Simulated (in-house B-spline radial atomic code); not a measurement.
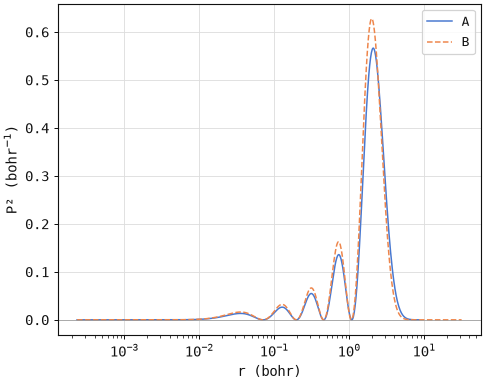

The radon ion Rn⁺ was computed in two configurations: [Xe] 4f14 5d10 6s2 6p5 (high spin); [Xe] 4f14 5d9 6s2 6p5 7d1 (high spin). All numbers are computed, not measured: non-relativistic Hartree-Fock, spin-polarised, average of configuration, point nucleus, basis-set limit (an in-house B-spline radial code).

The plot shows P² of the 6p up orbital in both runs.

Assign A and B.

A is [Xe] 4f14 5d10 6s2 6p5 (high spin) (⟨r⟩ = 2.41 bohr, eigenvalue −20.4 eV); B is [Xe] 4f14 5d9 6s2 6p5 7d1 (high spin) (⟨r⟩ = 2.25 bohr, eigenvalue −27.7 eV). The orbital is smaller where the other electrons screen the nucleus less.

Of two timed runs behind this, the shorter needed 0.56 s of wall time and the longer 0.65 s, on one thread (processor not recorded).
